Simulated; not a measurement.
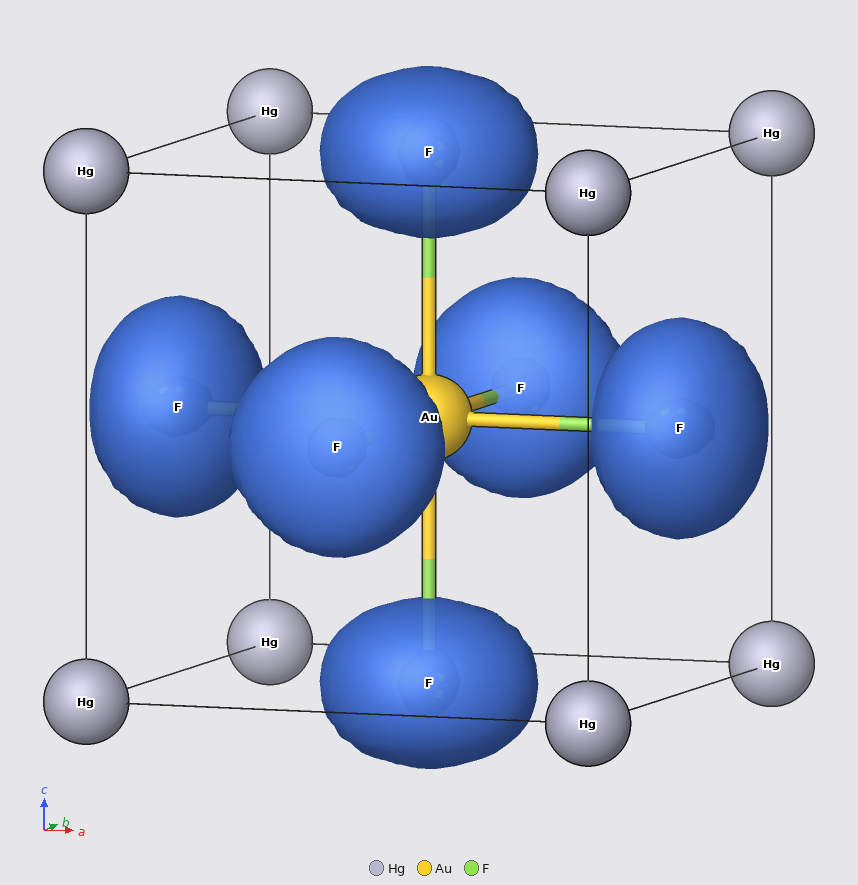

The picture shows: HgAuF₃. Isosurface of the electron localisation function at 0.65 (blue), seen slightly off an axis. Only the valence region is drawn (cores and ρ < 0.01 e/Å³ removed). Sticks mark near contacts.

Space group Pm-3m; a cell that goes back to a database of computed crystals (as listed there, or changed since), not necessarily the ambient phase; started from the KZnF3-221 prototype, which need not be the ambient phase.

Theory: DFT, r2SCAN+rVV10, plane waves, PAW.

In a PAW calculation such maps are meaningful between the atoms, not at the nuclei.

Question: What do the ELF domains correspond to?

Answer: The ELF exceeds this value in three regions wrapped around F (the valence shell of each), counted in one cell of 5 atoms. Any copies at cell faces, edges or corners count once. Profiles from the grid: Au–F (2.15 Å): the ELF is about 0.15 at the midpoint; no localised pair shows between them. Hg–F (3.05 Å): the ELF is about 0.05 at the midpoint; no localised pair shows between them.

Timing: the r2SCAN+rVV10 relaxation behind this (5 atoms in its input) took 1.8 min on 2 threads of Intel Xeon at 2.5 GHz (Skylake/Cascade Lake), with a peak memory of 0.66 GiB. The host was shared with other jobs. The program was a development build.
